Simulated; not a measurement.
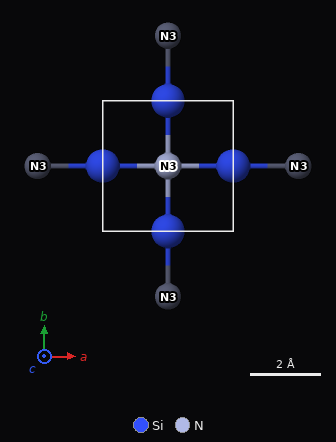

*The structure (ball-and-stick view of the cell of the calculation, along the c axis; neighbours outside the cell are drawn fainter; atoms are numbered from 1 in the order of the input).*

**Single-point calculation, with input and output: Si$_{2}$N**

- system: Si$_{2}$N (P4/mmm, 3 atoms in the cell)
- method: DFT PBE, scalar-relativistic, plane waves, PAW, spin-polarised

The structure was made by a generator, so it may or may not be a known phase. Figures and captions count atoms from 1; the log counts them from 0 in places.

### What the program printed
```
Engine: dft, x86_64-unknown-linux-gnu
Pseudopotentials: kind: paw
Pseudopotential: Si, paw, valence charge 4, recommended cutoff 420 eV (normal), Si.paw
Pseudopotential: N, paw, valence charge 5, recommended cutoff 420 eV (normal), N.paw
Functional definition: PBE
  parameter kappa = 0.804
  parameter beta = 0.06672455060314922
  exchange = pbe_x(kappa = kappa, mu = beta*pi^2/3)
  correlation = pbe_c(beta = beta)
Crystal: 3 atoms, lattice volume = 37.384 Å³
Basis set: ecut = 420 eV, 737 PW (Γ), exchange–correlation on 54×54×36 points (8 copies of the dense FFT grid, shifted against one another)
Bands: 11, of which v1, the nominal top of the filled ones, is band 7 counted from 1 (6 counted from 0)
Symmetry: 16 space group operations
Space group: P4/mmm (ITA 123), of the structure as read, at distance tolerance 3.3e-5 Å
Magnetic group: BNS 123.339 (UNI 999), of the structure as read, at distance tolerance 3.3e-5 Å
k-points: 24 of 96
Non-local potential: Si, projectors of the file, l = 0: 2, l = 1: 2, l = 2: 2
Non-local potential: N, projectors of the file, l = 0: 2, l = 1: 2, l = 2: 1
PAW form: soft (Blöchl's): semilocal exchange-correlation on the pseudo side does not see the compensation charge
PAW one-centre angular grid: Si, 110 points (default); XC on 64 Gauss nodes
PAW one-centre angular grid: N, 110 points (default); XC on 64 Gauss nodes
Initial density: superposition of atomic densities (chi_scale 0.1, normalization cell, long waves kept (reshape's long-wave potential 0.03 eV rms))
Starting moments: Σ|m| = 1 μB on 1 of 3 sites
Initial wavefunctions: pseudopotential atomic-orbital guess
Functional: x = pbe(κ = 0.804, μ = 0.2195149727645171), c = pbe(β = 0.06672455060314922)
SCF iter   1: F=—  HF=-1653.879203 eV  |F-HF|=—  |Δ(HF+E_count)|=         —  Δρ=6.01e-2 (↑2.10e-2 ↓6.01e-2)  dr2=2.02e0  dr2_m=3.05e-1  M=0.171 μB ∫|m|=0.282 μB  β_m=0.30  ethr=3.10e-3  ⟨swp⟩=5.5  Hψ=3525  notcnv=0
preconditioner: auto → none  [insulator: Δε(μ)=0.136 eV  Ē_g=11.921 eV  σ=0.100 eV  W_gap=0.58  n_scr=4 (ndim 8)  ℏωp=21.9 eV  f_vac=0.000  D(μ)=0.73/eV (n_scr^D=4)  ε∞_Penn≈4.4]
SCF iter   2: F=—  HF=-1653.576529 eV  |F-HF|=—  |Δ(HF+E_count)|=   3.03e-1  Δρ=2.91e-2 (↑2.91e-2 ↓1.83e-2)  dr2=1.87e-1  dr2_m=1.36e-1  M=0.221 μB ∫|m|=0.303 μB  β_m=0.30  ethr=3.10e-3  ⟨swp⟩=2.8  Hψ=1450  notcnv=0  defer=17
SCF iter   3: F=—  HF=-1653.610424 eV  |F-HF|=—  |Δ(HF+E_count)|=   3.39e-2  Δρ=2.06e-2 (↑1.92e-2 ↓2.06e-2)  dr2=6.00e-2  dr2_m=1.10e-1  M=0.144 μB ∫|m|=0.224 μB  β_m=0.30  ethr=1.44e-3  ⟨swp⟩=1.9  Hψ=901  notcnv=0  defer=15
SCF iter   4: F=—  HF=-1653.648192 eV  |F-HF|=—  |Δ(HF+E_count)|=   3.78e-2  Δρ=1.59e-2 (↑1.59e-2 ↓1.26e-2)  dr2=6.80e-3  dr2_m=6.79e-2  M=0.121 μB ∫|m|=0.188 μB  β_m=0.30  ethr=4.61e-4  ⟨swp⟩=2.4  Hψ=910  notcnv=0  defer=15
SCF iter   5: F=—  HF=-1653.666894 eV  |F-HF|=—  |Δ(HF+E_count)|=   1.87e-2  Δρ=1.12e-2 (↑1.10e-2 ↓1.12e-2)  dr2=3.11e-4  dr2_m=4.19e-2  M=0.106 μB ∫|m|=0.161 μB  β_m=0.30  ethr=5.23e-5  ⟨swp⟩=1.6  Hψ=678  notcnv=0  defer=15
SCF iter   6: F=—  HF=-1653.678258 eV  |F-HF|=—  |Δ(HF+E_count)|=   1.14e-2  Δρ=8.87e-3 (↑8.45e-3 ↓8.87e-3)  dr2=1.10e-4  dr2_m=2.57e-2  M=0.096 μB ∫|m|=0.140 μB  β_m=0.30  ethr=2.39e-6  ⟨swp⟩=2.0  Hψ=849  notcnv=0  defer=15
SCF iter   7: F=—  HF=-1653.685090 eV  |F-HF|=—  |Δ(HF+E_count)|=   6.83e-3  Δρ=6.88e-3 (↑6.80e-3 ↓6.88e-3)  dr2=5.18e-6  dr2_m=1.60e-2  M=0.086 μB ∫|m|=0.122 μB  β_m=0.30  ethr=8.47e-7  ⟨swp⟩=2.2  Hψ=877  notcnv=0  defer=15
Mixer restart at iter 7: flushing history
spin-set hold released at iteration 7 (site moments contracting): the magnetisation degrees of freedom join the quasi-Newton model from the next iteration; the mixer history was flushed
SCF iter   8: F=—  HF=-1653.689302 eV  |F-HF|=—  |Δ(HF+E_count)|=   4.21e-3  Δρ=5.45e-3 (↑5.45e-3 ↓5.45e-3)  dr2=5.86e-7  dr2_m=1.02e-2  M=0.076 μB ∫|m|=0.106 μB  β_m=0.55  ethr=3.98e-8  ⟨swp⟩=3.2  Hψ=1161  notcnv=0  defer=17
SCF iter   9: F=—  HF=-1653.696671 eV  |F-HF|=—  |Δ(HF+E_count)|=   7.37e-3  Δρ=1.42e-3 (↑1.11e-3 ↓1.42e-3)  dr2=5.40e-5  dr2_m=5.45e-4  M=0.033 μB ∫|m|=0.042 μB  β_m=0.78  ethr=4.51e-9  ⟨swp⟩=5.0  Hψ=1593  notcnv=0  defer=16
SCF iter  10: F=—  HF=-1653.697293 eV  |F-HF|=—  |Δ(HF+E_count)|=   6.22e-4  Δρ=6.31e-4 (↑6.31e-4 ↓3.88e-4)  dr2=2.47e-4  dr2_m=4.83e-5  M=0.014 μB ∫|m|=0.017 μB  β_m=0.68  ethr=4.51e-9  ⟨swp⟩=3.5  Hψ=1352  notcnv=0  defer=16
SCF iter  11: F=—  HF=-1653.697292 eV  |F-HF|=—  |Δ(HF+E_count)|=   8.82e-7  Δρ=3.35e-4 (↑2.67e-4 ↓3.35e-4)  dr2=2.98e-5  dr2_m=2.58e-5  M=0.010 μB ∫|m|=0.013 μB  β_m=0.80  ethr=4.51e-9  ⟨swp⟩=3.5  Hψ=1206  notcnv=0  defer=16
SCF iter  12: F=—  HF=-1653.697273 eV  |F-HF|=—  |Δ(HF+E_count)|=   1.95e-5  Δρ=6.96e-5 (↑6.96e-5 ↓6.92e-5)  dr2=9.22e-7  dr2_m=1.48e-6  M=0.002 μB ∫|m|=0.003 μB  β_m=0.90  ethr=4.51e-9  ⟨swp⟩=3.0  Hψ=1108  notcnv=0  defer=16
iter 13 did not close the SCF: its close was put off for a magnetic moment that had not settled (scf_convergence_deferred on its scf_iter line)
SCF iter  13: F=-1653.697277 eV  HF=-1653.697277 eV  |F-HF|=3.51e-8  |Δ(HF+E_count)|=   3.95e-6  Δρ=1.16e-5 (↑9.89e-6 ↓1.16e-5)  dr2=2.05e-8  dr2_m=3.55e-8  M=0.000 μB ∫|m|=0.000 μB  β_m=0.92  ethr=7.69e-10  ⟨swp⟩=5.1  Hψ=3018  notcnv=0
iter 14 did not close the SCF: its close was put off for a magnetic moment that had not settled (scf_convergence_deferred on its scf_iter line)
SCF iter  14: F=-1653.697277 eV  HF=-1653.697277 eV  |F-HF|=6.91e-10  |Δ(HF+E_count)|=   9.88e-8  Δρ=1.35e-6 (↑1.28e-6 ↓1.35e-6)  dr2=2.61e-10  dr2_m=5.34e-10  M=0.000 μB ∫|m|=0.000 μB  β_m=0.93  ethr=1.57e-10  ⟨swp⟩=2.0  Hψ=1801  notcnv=0
SCF iter  15: F=-1653.697277 eV  HF=-1653.697277 eV  |F-HF|=5.91e-12  |Δ(HF+E_count)|=   1.53e-9  Δρ=1.30e-7 (↑8.14e-8 ↓1.30e-7)  dr2=4.14e-12  dr2_m=3.33e-12  M=0.000 μB ∫|m|=0.000 μB  ethr=2.01e-12  ⟨swp⟩=1.0  Hψ=1622  notcnv=0
WARN: the starting moments were not kept: the SCF closed with an absolute magnetisation of 3.5e-6 μB, where they sum to 1 μB in size (1 site). That is at most 0.1 of that sum. Measured as dr2_m measures the in/out step, that magnetisation stands 2.4e-12 eV from none, at or under the dr2_threshold of 1.0e-7 eV: it is no larger than a step whose dr2_m would equal this threshold. The system may hold no moment; this SCF shows only that its start led to no more than that. To try another start: raise the starting moments (crystal.atoms[].spin, magnetization.per_species, magnetization.initial_magnetization, or on a non-collinear deck that types none of these the spinor_matrix: blocks that start its atoms; where the total moment is fixed, keep their sum and leave initial_magnetization as it is; typed ones take the place of any that the run laid by itself, positive ones on a crystal's lanthanoids without a Hubbard term where scf.initial_density.shell_occupations: [] is typed) or, if the notice of its spin-set hold's release reads "site moments contracting" or "site moments show no strong build", lengthen the hold (scf.mixing.spin_hold: { on: { confirm: 4 } }). Each may lead to a state that holds a moment. A second SCF, from the converged charge density, with the starting moments and any scf.initial_density.shell_occupations laid on it anew, would have followed, and was not run: the deck does not ask for one (magnetization.retry_lost_moments is false, the default). To let it run, set magnetization.retry_lost_moments: true and run the deck again, where that key's refused combinations let it; where memory then withholds it, that run's warning says so.
SCF 1 converged in 15 iterations: F = -1653.697277 eV  dr2 = 4.14e-12
  greatest PAW one-centre occupation: 0.809 electrons in one spin orbital (limit 2), on the N atom at site 2 (counted from 0), in its partial waves of l = 0
```

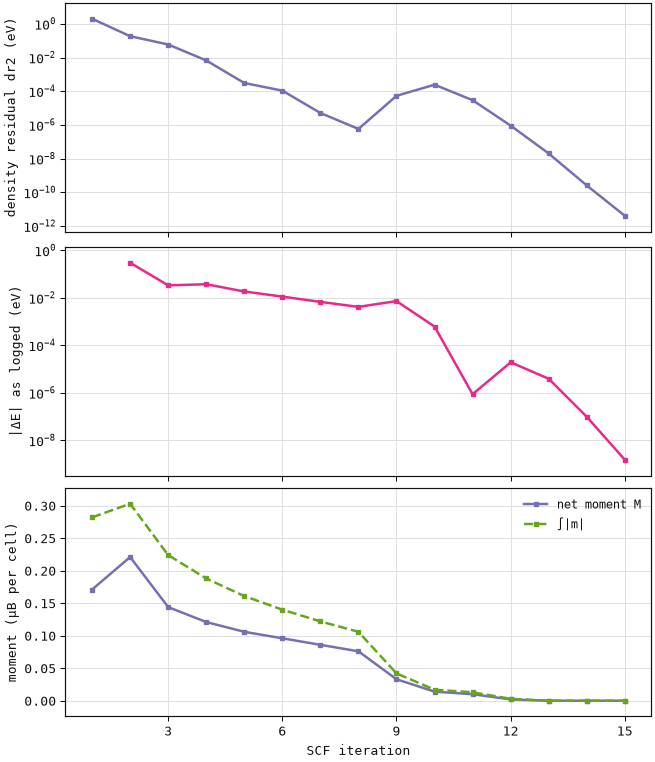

*Convergence of the self-consistent field: density residual dr2, size of the energy change and magnetic moment against the SCF iteration.*

The residual falls unevenly and jumps up by a factor of two or more 2 times on the way down. The net moment goes from 0.2 to 0.0 μB per cell, and ∫|m| falls to zero.

```
SCF converged after 15 iterations
Magnetization: 0.0000 μB (6.5000 up, 6.5000 down)
Absolute magnetization: 0.0000 μB (∫|ρ↑−ρ↓|, with the PAW one-centre terms)
Spin contamination: 0.0000 ħ² per cell (⟨S²⟩ above its minimum at these occupations)
Per-site moments (μB) at R_I (Å): [(1.721102440172465e-7, 0.777303905008125), (1.7211024395375868e-7, 0.777303905008125), (8.83800383927881e-7, 0.777303905008125)]
Free energy (F): -1653.697277 eV
Harris-Foulkes:  -1653.697277 eV  (|F-HF|=5.91e-12)
Internal energy: -1653.692038 eV  (E = F + TS)
E sigma→0 (E₀):  -1653.694658 eV
Entropy (-TS):   -0.005238 eV (-1.746 meV/atom)
Fermi energy:    9.371284 eV
--- Per-component energies (eV) ---
  E_band       = 33.944181
  E_kinetic    = 216.189656
  E_local      = -287.029453  (includes V_loc(G=0)·N_el)
  E_nonlocal   = 95.110186
  E_hartree    = 102.307813
  E_xc         = -171.647283
  E_vxc        = -171.651000  (∫ρ·V_xc dr)
  E_paw        = -1151.904623  (= ΣΔE_a)
  E_vpaw       = -23.290938  (= ΣTr[D̂ρ^β])
  E_aug_tail   = 0.000110  (compensation charges beyond the density's cutoff)
  E_ewald      = -456.718445
  E_smearing   = -0.005238  (= −TS)
  E_closure    = -0.000000  (closes the sum)
  Σ components = -1653.697277   (vs F -1653.697277, Δ=0.00e0)
--- Forces (eV/Å), atoms counted from 1 ---
  atom   1  Si     0.00000000     0.00000000     0.00000000
  atom   2  Si    -0.00000000    -0.00000000     0.00000000
  atom   3  N      0.00000000     0.00000000     0.00000000
  max |Σ_I F_I| component: 1.77e-29 eV/Å
--- Stress (GPa, compression-positive) ---
        0.180995       0.000000       0.000000
        0.000000       0.180995       0.000000
        0.000000       0.000000      -0.086907
  P = ⅓ Tr σ = 0.0917 GPa (0.917 kbar)
--- Band table (eV; the first three rows and the last of 48) ---
  k-point 0 ↑: bands = ["-8.5506", "1.5905", "1.5905", "2.1716", "4.9081", "8.6437", "11.7650", "11.7650", "14.8740", "15.3900", "18.7821"]
  k-point 1 ↑: bands = ["-8.2182", "1.8730", "1.8730", "2.4188", "5.4704", "7.0271", "12.1006", "12.1006", "14.0265", "15.8087", "17.7987"]
  k-point 2 ↑: bands = ["-7.4231", "2.3153", "2.5219", "2.5219", "5.4758", "7.1292", "11.3596", "12.9733", "12.9733", "13.4794", "16.2461"]
  k-point 23 ↓: bands = ["-6.1269", "1.0725", "1.0725", "4.1699", "6.4016", "6.4973", "6.4973", "11.2045", "13.3753", "13.3753", "18.0012"]
--- Löwdin populations: 3 sites ---
  site symbol       q [e]    m [muB]
     0     Si      3.4757     0.0000
     1     Si      3.4757     0.0000
     2      N      5.8155     0.0000
  spilling = 0.017929 (of n_electrons = 13.000000)
```

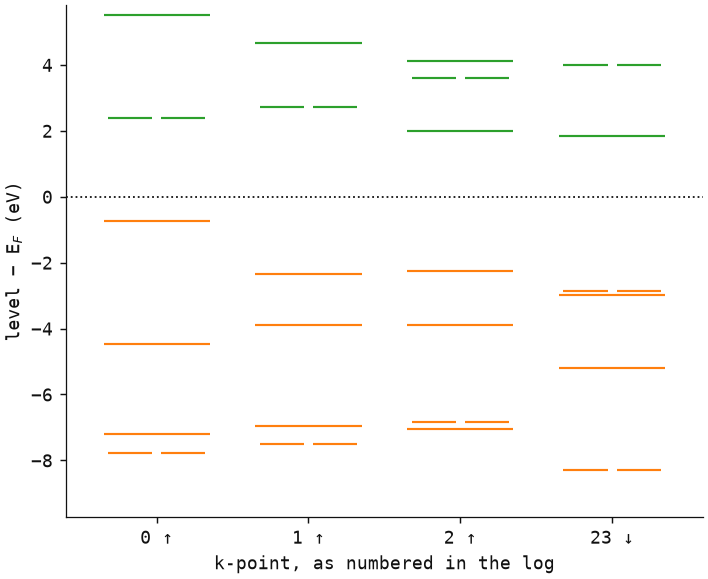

*Kohn–Sham levels near the Fermi level (dotted) at the few k-points that the log prints; levels within 0.02 eV of each other stand side by side.*

The system is metallic on the full mesh.

This output came from the following input.

### Input file
```yaml
crystal:
  lattice:
    - [3.7687462061, 0.0, 0.0]
    - [0.0, 3.7687462061, 0.0]
    - [0.0, 0.0, 2.6320137154]
  atoms:
    - { symbol: Si, position: [0.0, 0.5, 0.5] }
    - { symbol: Si, position: [0.5, 0.0, 0.5] }
    - { symbol: "N", position: [0.5, 0.5, 0.5], spin: 1.0 }
basis:
  ecutwfc: 420
kpoints:
  mp_grid: { grid: [4, 4, 6] }
hamiltonian:
  xc: pbe
scf:
  occupations: { method: gaussian, width: 0.1 }
  lower_state_search: "off"
output:
  forces: true
  stress: true
  eigenvalues: true
  populations: true
magnetization:
  spin_polarized: true
```

Launched with:
```bash
dft run input.yaml --threads 1 --pin off --max-ram 2048MiB --backend cpu --events-out ev --progress --plain --runs-dir out
```

### Summary

- outcome: converged
- space group (tolerance 0.01 Å): P4/mmm (123)
- electrons treated: 13
- free energy: −1653.6973 eV
- Fermi energy: 9.371 eV
- gap on the k-point mesh: none (metallic)
- net moment of the cell: 0.00 μB
- integrated absolute moment: 0.00 μB
- pressure: 0.09 GPa
- largest force (length of the vector): under 0.001 eV/Å
- hardware: 1 thread of Intel Xeon (Sapphire Rapids), 16 GiB of memory available, shared host
- wall time: 2.9 s
- peak memory: 0.33 GiB

### Notes

The program warns: some starting moments were not kept.
